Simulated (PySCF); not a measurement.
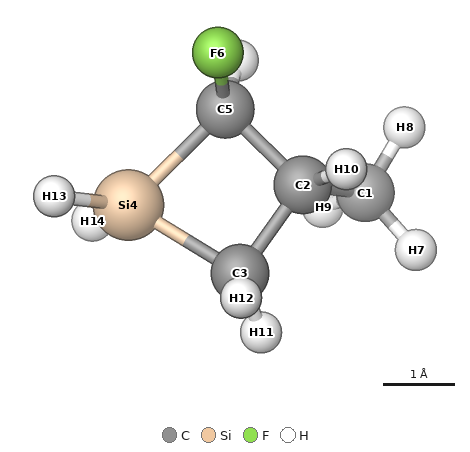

Figure 1. The structure as given in the input (ball-and-stick view, seen at a tilt; atoms are numbered from 1 in the order of the input).

## C₄H₉FSi: NMR shielding calculation

System: C₄H₉FSi, SMILES C[C@@H]1C[SiH2][C@H]1F.
Method: GIAO PBE0/pcSseg-1 NMR shielding, non-relativistic, gas phase (PySCF 2.14.0).

The geometry comes from this level: GFN2-xTB, coordinate held. Figures and captions count atoms from 1; the log counts them from 0 in places.

### Log
```
coarse grid: 12640 points
cycle   1  E = -546.5915042035  dE =  5.267e-01  |g| = 5.343e-01  |ddm| = 3.334e+00
cycle   2  E = -546.5576395818  dE =  3.386e-02  |g| = 7.062e-01  |ddm| = 1.001e+00
cycle   3  E = -546.6503645061  dE = -9.272e-02  |g| = 5.025e-02  |ddm| = 5.890e-01
cycle   4  E = -546.6506469403  dE = -2.824e-04  |g| = 2.919e-02  |ddm| = 5.037e-02
cycle   5  E = -546.6508259872  dE = -1.790e-04  |g| = 5.444e-03  |ddm| = 2.781e-02
cycle   6  E = -546.6508318647  dE = -5.878e-06  |g| = 2.199e-03  |ddm| = 7.040e-03
final grid: 116712 points
cycle   7  E = -546.6937555831  dE = -2.952e-05  |g| = 9.695e-03  |ddm| = 2.602e-02
cycle   8  E = -546.6937320063  dE =  2.358e-05  |g| = 1.412e-02  |ddm| = 2.115e-02
cycle   9  E = -546.6937787784  dE = -4.677e-05  |g| = 9.396e-04  |ddm| = 1.246e-02
cycle  10  E = -546.6937789130  dE = -1.346e-07  |g| = 2.824e-04  |ddm| = 8.584e-04
cycle  11  E = -546.6937789260  dE = -1.301e-08  |g| = 5.215e-05  |ddm| = 2.459e-04
cycle  12  E = -546.6937789266  dE = -5.409e-10  |g| = 2.060e-05  |ddm| = 6.661e-05
```

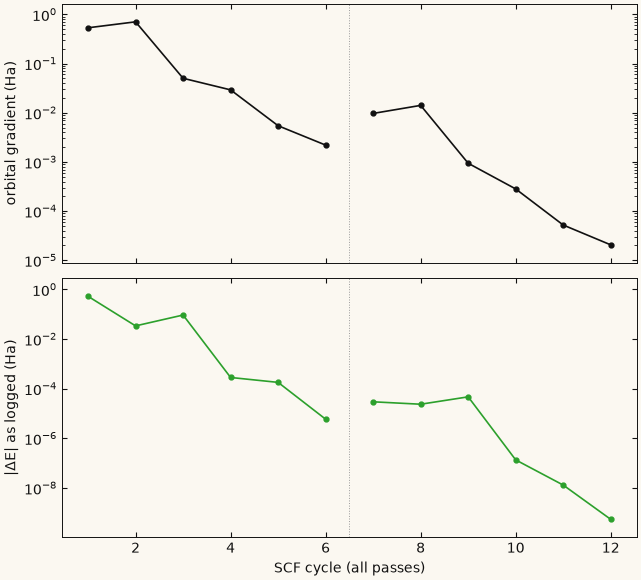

Figure 2. Convergence of the self-consistent field: orbital gradient and size of the energy change against the SCF cycle. The dotted line marks the change from a coarse to the final integration grid. The first 6 cycles use a coarse grid, the final grid takes over at cycle 7, and the field converges after 12 cycles in all.

```
converged SCF energy = -546.6937789266

GIAO shielding tensors (ppm)
atom      isotropic    diamagn.    paramagn.     s11        s22        s33       span
  0 C      163.312     247.464     -84.152    139.122    167.496    183.318     44.197
  1 C      144.354     250.155    -105.801    124.324    144.962    163.777     39.453
  2 C      172.499     251.736     -79.238    149.057    165.184    203.255     54.197
  3 Si     388.669     879.488    -490.820    355.782    381.996    428.228     72.446
  4 C       87.069     247.451    -160.382     49.891     73.641    137.673     87.782
  5 F      402.260     473.006     -70.746    335.133    391.786    479.861    144.728
  6 H       30.504      29.746       0.758     26.233     28.082     37.198     10.964
  7 H       30.462      29.824       0.637     26.020     27.907     37.458     11.437
  8 H       30.635      30.866      -0.231     27.247     29.901     34.757      7.510
  9 H       28.865      32.172      -3.307     25.672     27.965     32.958      7.286
 10 H       30.929      31.312      -0.383     27.102     29.232     36.451      9.349
 11 H       29.592      30.717      -1.125     26.396     26.852     35.529      9.132
 12 H       26.989      28.827      -1.838     24.394     24.659     31.914      7.520
 13 H       26.882      28.827      -1.945     24.268     24.921     31.458      7.191
 14 H       26.983      30.925      -3.942     23.376     27.335     30.237      6.861
```

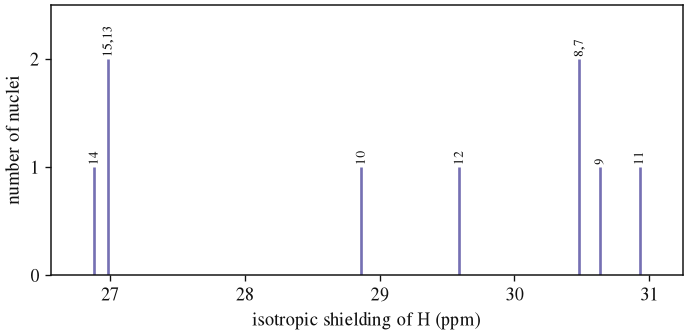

Figure 3. Isotropic shieldings of the hydrogen nuclei in this fixed geometry, labelled by atom number; shielding grows to the right, so chemical shift grows to the left. The least shielded is H14 (26.9 ppm), the most shielded H11 (30.9 ppm).

The run was set up as follows.

### The input
```
{"job": {"kind": "nmr", "xc": "PBE0", "basis": "pcSseg-1", "every": 1, "pop": false}, "charge": 0, "multiplicity": 1}
C     -1.206971    -1.164796    -0.548852
C     -0.721541     0.184387    -0.048201
C      0.361372     0.803511    -0.965469
Si     1.726949     0.508788     0.339167
C      0.089596     0.059613     1.258303
F     -0.297426     1.015818     2.187180
H     -1.710002    -1.054892    -1.507561
H     -1.906651    -1.607980     0.157051
H     -0.365375    -1.843662    -0.675511
H     -1.575975     0.850192     0.095216
H      0.447203     0.293183    -1.922609
H      0.166579     1.853232    -1.176451
H      2.423897     1.672665     0.872211
H      2.605474    -0.638106     0.110363
H     -0.030045    -0.900762     1.766676
```

The first line tells a small driver script what to run in PySCF; the rest is the geometry in Å.

Command:
```bash
OMP_NUM_THREADS=1 python <driver script> task.json out
```

### Summary

| quantity | value |
| --- | --- |
| outcome | converged |
| total energy | −546.693779 hartree |
| HOMO | −7.62 eV |
| LUMO | 0.20 eV |
| dipole moment | 1.85 D |
| isotropic shielding, C | 87.1 to 172.5 ppm |
| isotropic shielding, Si | 388.7 ppm |
| isotropic shielding, F | 402.3 ppm |
| isotropic shielding, H | 26.9 to 30.9 ppm |
| hardware | 1 CPU thread, shared host |
| wall time | 13 s |
| peak memory | 0.8 GiB |

Hardware: one thread of Arm Neoverse V2. The machine was shared with other jobs.
